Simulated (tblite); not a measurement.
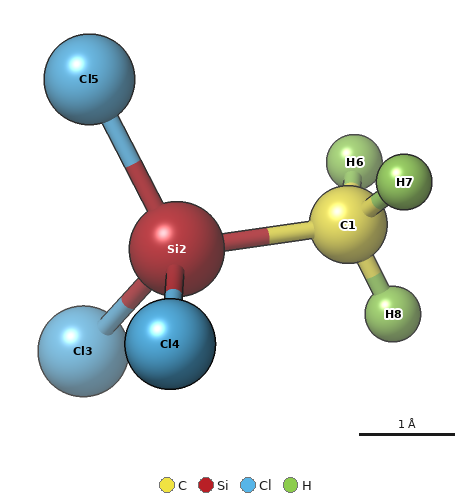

Fig. 1: The structure (ball-and-stick view, seen at a tilt; atoms are numbered from 1 in the order of the input). Bond lengths as drawn: Cl–Si 2.02 Å, C–H 1.09 Å and C–Si 1.90 Å.

**CH$_{3}$Cl$_{3}$Si: frequency calculation**

The run: frequency calculation of CH$_{3}$Cl$_{3}$Si (methyltrichlorosilane). Method and program: GFN2-xTB harmonic vibrations, gas phase (tblite 0.8.0).

## Input
```
{"job": {"kind": "ir", "xc": "GFN2-xTB", "basis": "xTB"}, "charge": 0, "multiplicity": 1}
C     -1.040618    -0.194006     0.026478
Si     0.825086     0.158433    -0.030272
Cl     1.690536    -0.961370    -1.475955
Cl     1.154108     2.113347    -0.432415
Cl     1.671354    -0.295075     1.749756
H     -1.240202    -1.201820     0.379703
H     -1.553144     0.495030     0.691742
H     -1.489006    -0.095713    -0.958167
```

The first line tells a small driver script what to run in tblite; the rest is the geometry in Å.

Command:
```bash
OMP_NUM_THREADS=1 python <driver script> task.json out
```

## Output
```
mode    cm-1     km/mol
  1      92.7      0.02
  2     121.3      0.86
  3     121.9      0.77
  4     176.6     16.80
  5     177.0     17.24
  6     188.5     16.94
  7     403.6     11.66
  8     501.0     56.11
  9     501.9     56.27
 10     749.5     66.89
 11     841.2    118.26
 12     841.7    117.88
 13    1377.6     42.44
 14    1461.2      1.25
 15    1461.3      1.50
 16    3043.6     10.81
 17    3044.3     11.71
 18    3048.7     11.60
ZPE 108.582  H(298)-E 131.396  G(298)-E 23.542 kJ/mol  S 361.74 J/(mol K)
```

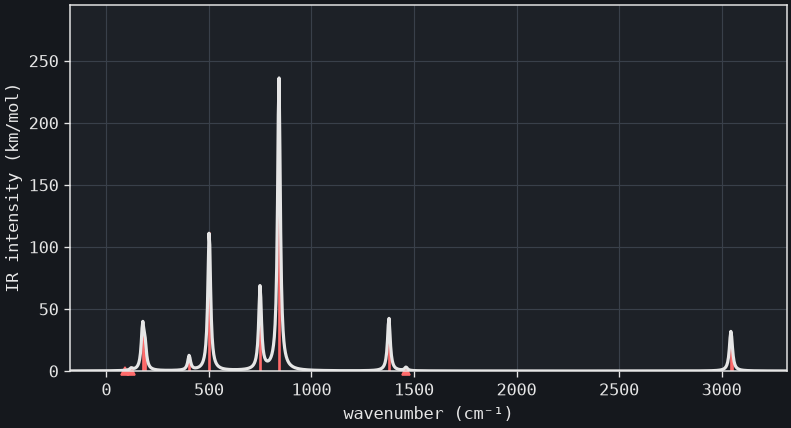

Fig. 2: Harmonic infrared spectrum, unscaled: sticks (degenerate modes added up, dark ones marked on the axis) with a Lorentzian envelope of 16 cm⁻¹ full width, scaled to the tallest stick. 18 modes from 93 to 3049 cm⁻¹, none imaginary. The strongest line is at 841 cm⁻¹ (236 km/mol).

## Summary

```csv
quantity,value
outcome,converged
total energy,−521.7037 eV
zero-point energy,25.9520 kcal/mol
hardware,"1 CPU thread, shared host"
peak memory,0.19 GiB
```

The GFN2-xTB harmonic vibrations run behind this (8 atoms in its input) needed 0.23 s on one thread of Arm Neoverse V2. The machine was shared with other jobs, which can slow a run.
